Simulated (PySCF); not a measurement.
Input file:

```
mol = gto.M(atom='''
La    -0.00000     0.00000    -0.94887
C      2.30858     0.00377     0.03286
H      3.10601     0.21287    -0.71068
H      2.40655     0.77806     0.81966
H      2.56397    -0.96515     0.50627
C     -1.15756     1.99740     0.03286
H     -1.73736     2.58345    -0.71068
H     -1.87710     1.69510     0.81966
H     -0.44614     2.70304     0.50627
C     -1.15102    -2.00118     0.03286
H     -1.36865    -2.79632    -0.71068
H     -0.52945    -2.47317     0.81966
H     -2.11783    -1.73789     0.50627''',
    basis={'La': 'lcecp-1-SVP', 'C': 'def2-SVP', 'H': 'def2-SVP'},
    ecp={'La': 'lcecp-1-SVP'},
    charge=0, spin=0)
mf = dft.RKS(mol, xc='B3LYP')
mf.grids.atom_grid = (75, 302)  # f atoms: at least (60, 302), unpruned
mf = mf.density_fit()  # La AutoAux, C def2-universal-JKFIT, H def2-universal-JKFIT
mf.conv_tol = 1e-09; mf.max_cycle = 55
mf.kernel(dm0)
```

Run with:

```sh
OMP_NUM_THREADS=2 python run.py
```

Core potentials replace the inner electrons of La.

The calculation used RKS B3LYP, La lcecp-1-SVP with ECP46, C def2-SVP, H def2-SVP; non-relativistic Hamiltonian with scalar-relativistic core potentials where named; density fitting (PySCF).

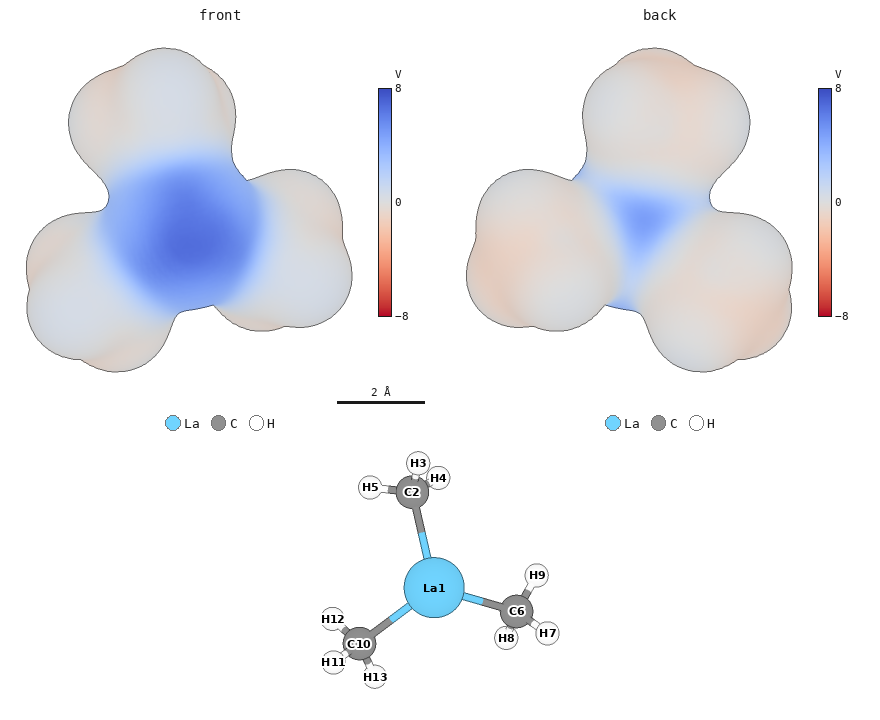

C3H9La (La(CH3)3). The molecular electrostatic potential painted on the density surface at 0.004 e/bohr³, seen from the front and from behind; red is negative and blue positive. The bare structure is drawn below in the same view.

**Which sites attract a positive test charge, and which a negative one?**

A positive charge is drawn to the negative regions and a negative charge to the positive ones. The most negative region (about −1.0 V) lies over C2, C6 and C10, the most positive (about +6.6 V) over La1.

**What dipole moment does the calculation give?**

Its dipole moment is 4.89 D.

Cost: the PySCF run behind this (13 atoms in its input) took 19 s of wall time on 2 threads of AMD EPYC 9R45 (Zen 5). The host was shared with other jobs.
